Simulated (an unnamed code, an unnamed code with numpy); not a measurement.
# Band extrema and thermoelectric coefficients of Si3Ge5 (alloy, x = 0.625, one random ordering in a cell of 16 atoms, cell built by hand), part 4 of 4

Wanted: the gap, valleys, effective masses and constant-relaxation-time transport of Si3Ge5 (alloy, x = 0.625, one random ordering in a cell of 16 atoms, cell built by hand).

unnamed code; DFT r2SCAN, scalar-relativistic, plane waves, PAW; PAW set soft_1.

So far, gap on the ground-state mesh (eV): step 2 (a first look on a coarse mesh) 0.688; step 4 (relaxing the structure, k-mesh 6×6×6) 0.538; step 5 (tight relaxation) 0.537; step 6 (band mesh and path) 0.537; step 9 (curvature at the band edges) 0.537.

The structure was built from a prototype and need not be the compound's stable phase.

## (10) Transport from the interpolated bands

Boltzmann transport with one relaxation time: doping only moves the chemical potential, and τ drops out of the Seebeck and Hall coefficients.

This step: DFT r2SCAN, scalar-relativistic, plane waves, PAW; PAW set soft_1 (unnamed code with numpy post-processing).

Numbers from this step:

```
hole density-of-states mass at 300 K     : 0.652 m_e, all valleys
electron density-of-states mass at 300 K : 0.403 m_e, all valleys; rough where light
gap used                                 : 0.5369 eV
```

Rigid bands, constant relaxation time; rows that the mesh does not resolve are left out. Transport, by row, the first 40 of 44 rows:

```tsv
T (K)	doping (cm^-3, + holes)	mu - E_VBM (eV)	S x (uV/K)	S y (uV/K)	S z (uV/K)	sigma/tau x (1/(Ω m s))	sigma/tau y (1/(Ω m s))	sigma/tau z (1/(Ω m s))	kappa_e/tau x (W/(m K s))	kappa_e/tau y (W/(m K s))	kappa_e/tau z (W/(m K s))	S² sigma/tau x (W/(m K² s))	S² sigma/tau y (W/(m K² s))	S² sigma/tau z (W/(m K² s))	R_H, B along z (cm³/C)	Lorenz number (1e-8 V²/K²)	conductivity mass (m_e)	minority/majority carriers	mean S with tau ~ 1/DOS (uV/K)
300	-1.00e21	0.9468	-41.9	-41	-42.1	6.21e19	5.69e19	5.71e19	4.51e14	4.19e14	4.19e14	1.09e11	9.56e10	1.01e11	-0.00591	2.44	0.48	1.60e-18	-16
300	-3.00e20	0.7831	-69.4	-64	-66.1	1.85e19	1.82e19	1.75e19	1.35e14	1.33e14	1.30e14	8.90e10	7.46e10	7.65e10	-0.0179	2.45	0.468	3.10e-15	-23.9
300	-1.00e20	0.6827	-104.9	-97.1	-96.7	5.83e18	6.27e18	5.96e18	4.37e13	4.60e13	4.42e13	6.41e10	5.90e10	5.57e10	-0.0536	2.47	0.468	4.50e-13	-40.5
300	-1.00e19	0.56	-213.4	-205.8	-205.7	5.74e17	6.84e17	6.55e17	4.31e12	4.81e12	4.58e12	2.62e10	2.90e10	2.77e10	-0.572	2.39	0.442	5.20e-10	-133.7
300	-3.00e18	0.5209	-303	-296.2	-296.3	1.76e17	2.11e17	2.02e17	1.27e12	1.42e12	1.36e12	1.61e10	1.85e10	1.77e10	-1.94	2.29	0.431	7.80e-9	-222.1
300	-1.00e18	0.4901	-393.4	-386.7	-386.8	5.89e16	7.11e16	6.80e16	4.18e11	4.72e11	4.50e11	9.12e9	1.06e10	1.02e10	-5.86	2.26	0.427	7.70e-8	-311.9
300	-1.00e17	0.4294	-589.8	-583.1	-583.3	5.91e15	7.14e15	6.84e15	4.17e10	4.72e10	4.50e10	2.06e9	2.43e9	2.33e9	-58.7	2.24	0.425	8.10e-6	-508.1
300	1.00e17	0.1262	653.5	654.2	654.1	7.44e15	7.43e15	7.44e15	4.87e10	4.90e10	4.87e10	3.18e9	3.18e9	3.18e9	67.7	2.19	0.379	8.10e-6	594.8
300	1.00e18	0.0661	455.7	456.4	456.2	7.45e16	7.44e16	7.45e16	4.88e11	4.91e11	4.89e11	1.55e10	1.55e10	1.55e10	6.78	2.19	0.378	7.90e-8	397.3
300	3.00e18	0.0364	362.4	363.1	362.9	2.24e17	2.24e17	2.24e17	1.48e12	1.49e12	1.48e12	2.94e10	2.95e10	2.95e10	2.27	2.2	0.377	8.30e-9	304.4
300	1.00e19	7.00e-4	263.1	263.9	263.6	7.55e17	7.54e17	7.56e17	5.07e12	5.10e12	5.08e12	5.23e10	5.25e10	5.25e10	0.694	2.24	0.373	6.30e-10	206.6
300	1.00e21	-0.3794	34.4	34.9	34.7	9.01e19	9.10e19	9.08e19	6.83e14	6.89e14	6.88e14	1.07e11	1.11e11	1.09e11	0.00462	2.53	0.311	2.60e-18	20.3
600	-1.00e21	0.9352	-82.4	-81.8	-83.4	6.17e19	5.70e19	5.72e19	8.82e14	8.39e14	8.34e14	4.19e11	3.82e11	3.98e11	-0.00588	2.42	0.48	5.90e-10	-34.9
600	-3.00e20	0.7634	-131.4	-123.9	-127.2	1.84e19	1.80e19	1.74e19	2.70e14	2.65e14	2.60e14	3.18e11	2.76e11	2.83e11	-0.0184	2.46	0.471	5.50e-8	-53.6
600	-1.00e20	0.6538	-189.3	-177.9	-179.9	5.97e18	6.17e18	5.92e18	9.13e13	9.24e13	9.08e13	2.14e11	1.95e11	1.92e11	-0.0543	2.53	0.468	1.40e-6	-88.8
600	-3.00e19	0.564	-267	-253.3	-254.4	1.76e18	1.90e18	1.82e18	2.82e13	2.91e13	2.85e13	1.25e11	1.22e11	1.18e11	-0.182	2.61	0.464	2.60e-5	-153.2
600	-1.00e19	0.4973	-349.5	-335.3	-336.2	5.85e17	6.41e17	6.15e17	9.80e12	1.01e13	9.91e12	7.14e10	7.21e10	6.95e10	-0.55	2.7	0.459	2.80e-4	-232.4
600	-3.00e18	0.4313	-442.1	-428.4	-428.9	1.77e17	1.95e17	1.87e17	3.89e12	3.98e12	3.91e12	3.45e10	3.58e10	3.44e10	-1.81	3.51	0.455	0.0034	-327.1
600	-1.00e18	0.3748	-483.9	-474.9	-473.6	6.27e16	6.91e16	6.63e16	3.88e12	3.88e12	3.85e12	1.47e10	1.56e10	1.49e10	-4.66	9.77	0.44	0.029	-394.8
600	-1.00e17	0.2977	-37.7	-63	-49.2	2.46e16	2.61e16	2.55e16	7.69e12	7.90e12	7.76e12	34900000	1.04e8	61700000	1.95	51.1	-	0.57	-187.1
600	1.00e17	0.2689	289.3	264.9	277	2.69e16	2.78e16	2.75e16	7.09e12	7.46e12	7.26e12	2.25e9	1.95e9	2.11e9	10.6	44.2	-	0.57	87
600	1.00e18	0.192	545.2	543.2	544.2	8.57e16	8.63e16	8.61e16	3.32e12	3.50e12	3.41e12	2.55e10	2.55e10	2.55e10	6.32	6.6	0.337	0.029	444.3
600	3.00e18	0.1358	479.3	479.5	479.5	2.46e17	2.47e17	2.47e17	4.22e12	4.30e12	4.27e12	5.65e10	5.69e10	5.68e10	2.28	2.88	0.344	0.0034	394
600	1.00e19	0.0712	380.9	381.4	381.3	8.19e17	8.24e17	8.22e17	1.19e13	1.19e13	1.19e13	1.19e11	1.20e11	1.20e11	0.689	2.41	0.343	2.90e-4	298.1
600	3.00e19	0.0073	291.9	292.4	292.2	2.48e18	2.50e18	2.49e18	3.52e13	3.53e13	3.53e13	2.12e11	2.14e11	2.13e11	0.229	2.36	0.339	2.80e-5	210.9
600	1.00e20	-0.0767	204.3	204.4	204.5	8.52e18	8.58e18	8.56e18	1.16e14	1.17e14	1.17e14	3.55e11	3.59e11	3.58e11	0.0662	2.27	0.329	1.70e-6	130.9
600	3.00e20	-0.1803	134.1	134.1	134.3	2.70e19	2.72e19	2.72e19	3.29e14	3.33e14	3.31e14	4.86e11	4.90e11	4.90e11	0.0196	2.03	0.312	7.60e-8	92.6
600	1.00e21	-0.3736	57.8	58.5	58	9.08e19	9.18e19	9.16e19	1.17e15	1.19e15	1.18e15	3.04e11	3.14e11	3.08e11	0.00489	2.15	0.308	5.40e-10	36.2
900	-1.00e21	0.9163	-118	-118.7	-120	6.13e19	5.72e19	5.73e19	1.28e15	1.24e15	1.23e15	8.54e11	8.06e11	8.25e11	-0.0058	2.37	0.481	6.60e-7	-55.5
900	-3.00e20	0.7317	-182.7	-176.5	-179.8	1.84e19	1.77e19	1.74e19	3.98e14	3.97e14	3.91e14	6.14e11	5.53e11	5.62e11	-0.0187	2.46	0.474	2.40e-5	-86.9
900	-1.00e20	0.6072	-254.4	-244.1	-247.3	6.05e18	6.05e18	5.87e18	1.41e14	1.42e14	1.40e14	3.92e11	3.60e11	3.59e11	-0.0552	2.61	0.471	3.60e-4	-138.3
900	-3.00e19	0.4962	-337.6	-325.4	-328.1	1.82e18	1.86e18	1.80e18	5.75e13	5.82e13	5.76e13	2.08e11	1.97e11	1.94e11	-0.179	3.51	0.465	0.005	-213.8
900	-1.00e19	0.4083	-364.5	-353.4	-354.1	6.65e17	6.84e17	6.63e17	5.90e13	5.88e13	5.86e13	8.84e10	8.55e10	8.31e10	-0.42	9.74	-	0.044	-263
900	-3.00e18	0.3353	-182	-178	-172.6	3.52e17	3.60e17	3.52e17	9.16e13	9.10e13	9.04e13	1.16e10	1.14e10	1.05e10	-0.239	28.5	-	0.28	-181.7
900	-1.00e18	0.3033	-0.8	-0.7	6.9	3.19e17	3.26e17	3.20e17	9.92e13	9.89e13	9.78e13	212000	155000	15100000	0.251	34.1	-	0.64	-64.2
900	-1.00e17	0.2877	94.9	93.8	101.4	3.23e17	3.29e17	3.24e17	9.80e13	9.80e13	9.66e13	2.91e9	2.89e9	3.33e9	0.516	33.3	-	0.96	7.9
900	1.00e17	0.2841	115.7	114.4	122	3.26e17	3.32e17	3.27e17	9.73e13	9.74e13	9.59e13	4.36e9	4.34e9	4.86e9	0.57	32.8	-	0.96	24.6
900	1.00e18	0.2685	202	200.3	207.1	3.45e17	3.51e17	3.47e17	9.24e13	9.27e13	9.10e13	1.41e10	1.41e10	1.49e10	0.769	29.4	-	0.64	98.2
900	3.00e18	0.2366	330.6	329.2	333.7	4.30e17	4.34e17	4.31e17	7.68e13	7.73e13	7.57e13	4.70e10	4.71e10	4.80e10	0.914	19.7	-	0.28	223.4
900	1.00e19	0.164	405.6	405.6	406.5	9.26e17	9.33e17	9.31e17	4.82e13	4.87e13	4.78e13	1.52e11	1.54e11	1.54e11	0.553	5.76	-	0.045	319.3
```

Mean of the diagonal. Seebeck coefficient against p-type doping:

```tsv
p-type doping (cm^-3)	300 K (μV/K)	600 K (μV/K)	900 K (μV/K)
1.0e17	654	277	117
1.0e18	456	544	203
3.0e18	363	479	331
1.0e19	264	381	406
3.0e19	-	292	347
1.0e20	-	204	253
3.0e20	-	134	169
1.0e21	34.7	58.1	81.5
```

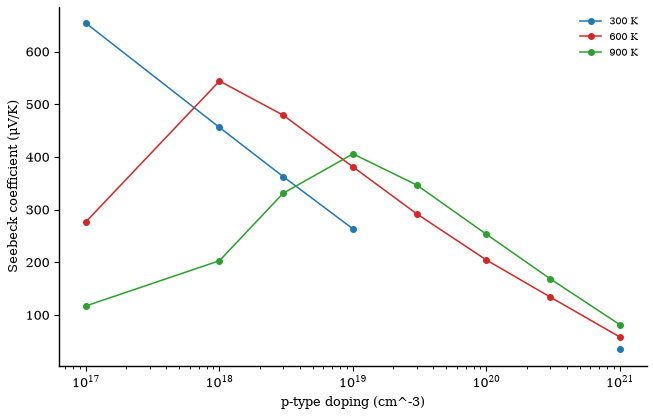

Seebeck coefficient, plotted against p-type doping.

The density of states by energy, zero at the valence-band maximum; read off at these points:

```tsv
energy (eV)	density of states (states/eV/cell)
-1.40	6.65
-1.28	7.83
-1.20	6.99
-1.00	3.41
-0.80	3.04
-0.74	3.81
-0.60	2.50
-0.40	1.33
-0.20	1.55
0.00	0.05
0.20	0
0.40	0
0.60	0.206
0.80	1.00
1.00	2.27
1.20	3.97
1.40	5.36
1.60	6.27
1.80	9.83
2.00	10.4
```

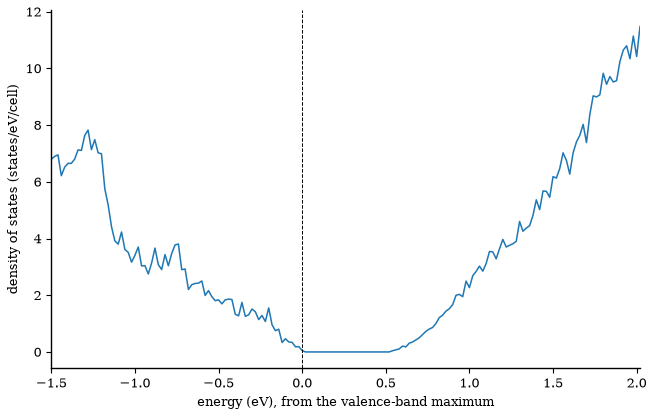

Density of states, plotted against energy.

The hot, lightly doped rows show conduction by both carriers. Its onset is set by the gap, which a semilocal level does not get right.

Settings: bands on 6×6×6 points, 603 star functions (5 a point), sums on 33×33×33; no shift of the gap.

The thermal density-of-states mass of electrons, 0.40 mₑ, differs from 0.18 mₑ from the curvature and the valley count: higher valleys or non-parabolic bands add states within kT.

## (11) Outcome

```
gap                                                      : 0.537 eV, direct
valence-band maximum                                     : Γ
conduction-band minimum                                  : Γ
electron masses (mₑ)                                     : 0.141, 0.158, 0.266
hole masses along [100], from the top branch down (mₑ)   : 0.158, 0.111, 0.132
hole masses along [001], from the top branch down (mₑ)   : 0.166, 0.0963, 0.152
Seebeck coefficient at 300 K, n-type 1e19 cm⁻³ (x, y, z) : -213, -206, -206 µV/K
Seebeck coefficient at 300 K, p-type 1e19 cm⁻³ (x, y, z) : 263, 264, 264 µV/K
```

**Reading.** Si3Ge5 (alloy, x = 0.625, one random ordering in a cell of 16 atoms, cell built by hand) has a direct gap of 0.54 eV at this level, from Γ to Γ, with conductivity masses of 0.17 mₑ (from the curvature) for electrons and 0.38 mₑ (thermal average) for holes. The thermal electron mass at 300 K is 0.43 mₑ, far from the curvature value, so the band is not a simple parabola over kT or further valleys take part. The conduction valley is anisotropic: its heaviest mass is 1.9 times its lightest. At low doping and high temperature, carriers excited across this gap cut the Seebeck coefficient and raise the Lorenz number. Between 1e17 and 1e18 cm⁻³ the Seebeck coefficient of holes falls by 198 µV/K, the (k/e) ln 10 = 198 µV/K a decade of a non-degenerate gas. At 300 K and 1e18 cm⁻³ the holes give a Lorenz number of 2.19e-8 V²/K², against 1.86e-8 for one parabolic band: non-parabolic or further bands raise it, and so does an edge that the interpolation resolves poorly, so the value is rough. At 300 K and 1e18 cm⁻³ the electrons give a Lorenz number of 2.26e-8 V²/K², against 1.86e-8 for one parabolic band: non-parabolic or further bands raise it, and so does an edge that the interpolation resolves poorly, so the value is rough. Semilocal functionals usually give gaps that are too small, and light masses that are too light along with them. Spin–orbit coupling is left out, which can shift and split bands of the heavier elements. The PAW files were made for PBE, whichever functional acts on the valence electrons. One small ordered cell stands for the alloy; a random alloy has other splittings and another bowing.

Measured cost of this study's runs, whether or not they are used above (unnamed code, r2SCAN, Si3Ge5, 16 atoms, cutoff 500 eV), all on 4 threads of Intel Xeon at 2.50GHz (Skylake/Cascade Lake), shared host:

| run | k-mesh | dense mesh | runs | wall time |
| --- | --- | --- | --- | --- |
| SCF | 4×4×4 | – | 1 | 1.8 min |
| cell relaxation | 4×4×4 | – | 1 | 10 min |
| cell relaxation | 6×6×6 | – | 2 | 14 to 18 min each |
| SCF, dense-mesh levels and bands, from a saved state | 6×6×6 | 6×6×6 | 1 | 10 min |
| SCF and states at listed k-points, from a saved state | 6×6×6 | – | 3 | 5.8 to 12 min each |

Each time is that of one step. Some steps read the files of earlier runs, which need not all be listed here.

[Launcher and loader lines and one remark on files are left out of these logs.]

[Logs are printed without paths, hosts, clocks, repeated set-up lines and the standing remarks that a program may print on its own settings, such as how far it seeks lower states.]

[Hosts, paths, dates, database ids (printed as entryN), source tags and the programs' standing remarks are cut or masked in the printed files.]
